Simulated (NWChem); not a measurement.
**Energy and gradient calculation of C3H9NSi**

- system: C3H9NSi
- method: B3LYP/6-31G*, RKS (NWChem 7.3.0)

The geometry comes from this level: PBE0-D4/def2-TZVP.

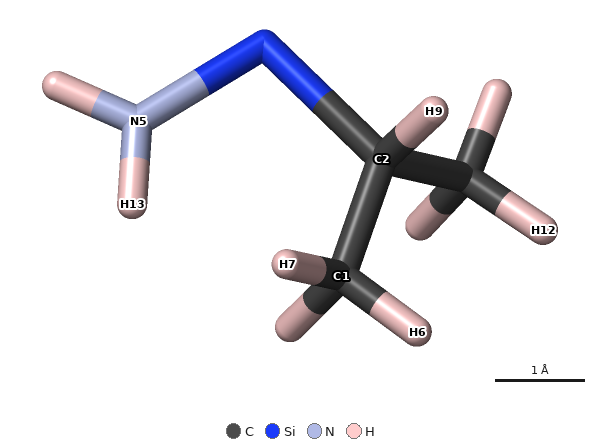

Fig. 1: The input geometry (stick view, seen at a tilt; atoms are numbered from 1 in the order of the input). Bond lengths as drawn: C–C 1.52 to 1.53 Å, C–H 1.09 to 1.10 Å, C–Si 1.93 Å, H–N 1.01 Å and N–Si 1.71 Å.

## Input
```python
from ase.io import read
from ase.calculators.nwchem import NWChem

mol = read('work.xyz')

calc = NWChem(
    label='work',
    theory='dft',
    memory='2200 mb',
    basis='6-31G*',
    dft={'xc': 'b3lyp', 'mult': '1', 'grid': 'fine', 'convergence': 'energy 1e-08', 'iterations': '100', 'mulliken': None},
)
mol.calc = calc

forces = mol.get_forces()
print(f"energy = {mol.get_potential_energy():.6f} eV")
print("forces (eV/A):")
for s, f in zip(mol.symbols, forces):
    print(f"{s:2s} {f[0]:10.5f} {f[1]:10.5f} {f[2]:10.5f}")
print("dipole (e A):", mol.get_dipole_moment().round(4))
```

## File work.xyz
```
14

C     -1.053600    -0.235400     0.669600
C      0.332400     0.358700     0.482600
C      1.425400    -0.644200     0.862600
Si     0.790300     1.103800    -1.233200
N     -0.631600     0.767700    -2.116300
H     -1.202300    -0.588900     1.695800
H     -1.846200     0.489400     0.462000
H     -1.207500    -1.100400     0.015100
H      0.436700     1.220800     1.160800
H      1.379400    -1.537100     0.230200
H      2.428100    -0.220400     0.753000
H      1.316800    -0.976500     1.900200
H     -1.459000     0.304700    -1.768200
H     -0.722000     1.028800    -3.085500
```

## File work.nwi
```
title "work"

permanent_dir work

scratch_dir work

start work

geometry units angstrom nocenter noautosym noautoz
  C  -1.0536000000000001e+00 -2.3540000000000000e-01 6.6959999999999997e-01
  C  3.3239999999999997e-01 3.5870000000000002e-01 4.8259999999999997e-01
  C  1.4254000000000000e+00 -6.4419999999999999e-01 8.6260000000000003e-01
  Si 7.9030000000000000e-01 1.1037999999999999e+00 -1.2332000000000001e+00
  N  -6.3160000000000005e-01 7.6770000000000005e-01 -2.1162999999999998e+00
  H  -1.2022999999999999e+00 -5.8889999999999998e-01 1.6958000000000000e+00
  H  -1.8462000000000001e+00 4.8940000000000000e-01 4.6200000000000002e-01
  H  -1.2075000000000000e+00 -1.1004000000000000e+00 1.5100000000000001e-02
  H  4.3669999999999998e-01 1.2208000000000001e+00 1.1608000000000001e+00
  H  1.3794000000000000e+00 -1.5370999999999999e+00 2.3019999999999999e-01
  H  2.4281000000000001e+00 -2.2040000000000001e-01 7.5300000000000000e-01
  H  1.3168000000000000e+00 -9.7650000000000003e-01 1.9001999999999999e+00
  H  -1.4590000000000001e+00 3.0470000000000003e-01 -1.7682000000000000e+00
  H  -7.2199999999999998e-01 1.0287999999999999e+00 -3.0855000000000001e+00
end

memory 2200 mb

basis noprint
   * library 6-31G*
end

dft
  xc b3lyp
  mult 1
  grid fine
  convergence energy 1e-08
  iterations 100
  mulliken
end

task dft gradient
```

Machine: 1 thread of AMD EPYC (Zen 4), 16 GiB of memory available, shared host.

Command:
```bash
export ASE_NWCHEM_COMMAND="nwchem PREFIX.nwi > PREFIX.nwo"
python run.py
```

## Log
```
energy = -12625.405722 eV
forces (eV/A):
C    -0.19330   -0.09091    0.06999
C     0.05682    0.19196    0.04124
C     0.14254   -0.12398    0.08248
Si    0.50846    0.27526   -0.08078
N    -0.18939   -0.04376   -0.10233
H    -0.04397   -0.04700    0.11308
H    -0.10007    0.06906   -0.01897
H    -0.03888   -0.08850   -0.06063
H    -0.00350    0.05302    0.09277
H     0.01188   -0.10963   -0.04669
H     0.11097    0.02540    0.01080
H     0.01172   -0.05950    0.11755
H    -0.23196   -0.11102    0.04052
H    -0.04139    0.05970   -0.25912
dipole (e A): [-0.4226 -0.1546 -0.0412]
```

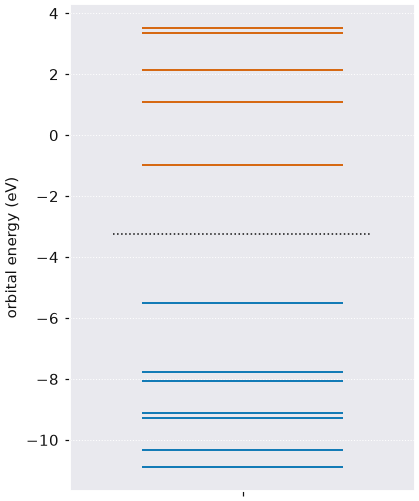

Fig. 2: Orbital energies near the frontier; the dotted line parts filled from empty levels, and levels within 0.02 eV of each other stand side by side. Highest filled −5.50 eV, lowest empty −0.99 eV, 4.51 eV apart.

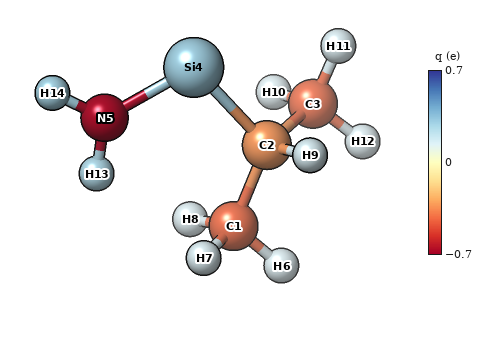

Fig. 3: Löwdin charges, as the colour of each atom (ball-and-stick view, seen at a tilt; atoms are numbered from 1 in the order of the input). By element: C −0.43 to −0.33, Si +0.29, N −0.67 and H +0.14 to +0.28 e.

## Results in brief

| quantity | value |
| --- | --- |
| outcome | converged |
| total energy | −463.975106 hartree |
| basis functions | 97 |
| largest force | 0.584 eV/Å |
| HOMO | −5.50 eV |
| LUMO | −0.99 eV |
| dipole moment | 2.17 D |
| wall time | 26 s |
| peak memory | 0.13 GiB |
